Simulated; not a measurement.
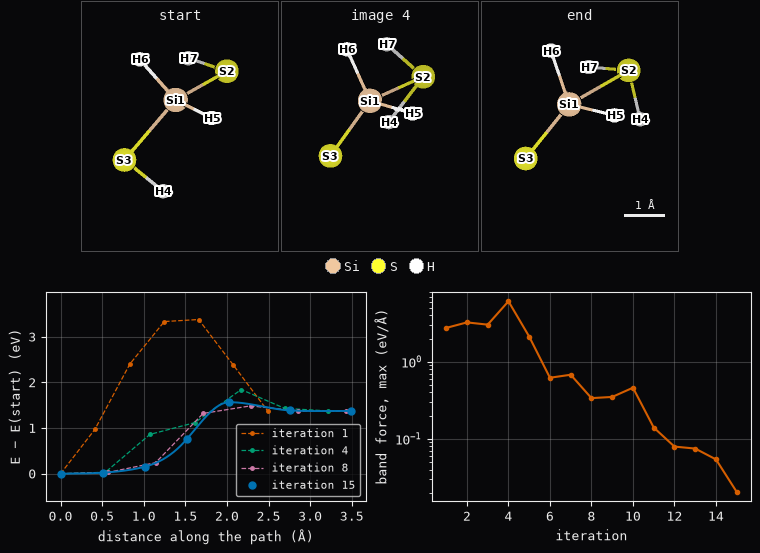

NEB run on SiH$_{4}$S$_{2}$. Images are numbered from 0 (start) to 6 (end). The plot follows the band through its iterations. The picture is a ball-and-stick view, seen from a free direction.

The calculation used an electronic-structure code, RKS PBE0-D4/def2-SVP. Run with 5 movable images; climbing image.

Q: Judge this run.

A: The run is converged, with reservations. The band converged in 15 iterations. The largest component of the band force went from 2.8 to 0.021 eV/Å. The climbing image converged on the top of the path. Its curvatures weren't checked. The largest force component is 0.23 eV/Å at the start and 0.27 eV/Å at the end; unless such forces sit on atoms held in place, that end is no minimum, and the barrier measured from it can be far off. The first iteration put the highest image at 3.38 eV. Forward barrier 1.57 eV, backward barrier 0.19 eV, with image 4 at the top; the reaction energy is +1.38 eV.

The run behind this (7 atoms in its input) took 2.6 min of wall time on 2 threads of Intel Xeon Platinum 8175M. Command: `dft run in.yaml --threads 2 --pin off --events-out ev --progress --plain --max-ram 4352MiB`. The host was shared, so the time is rough. The program was a development build.
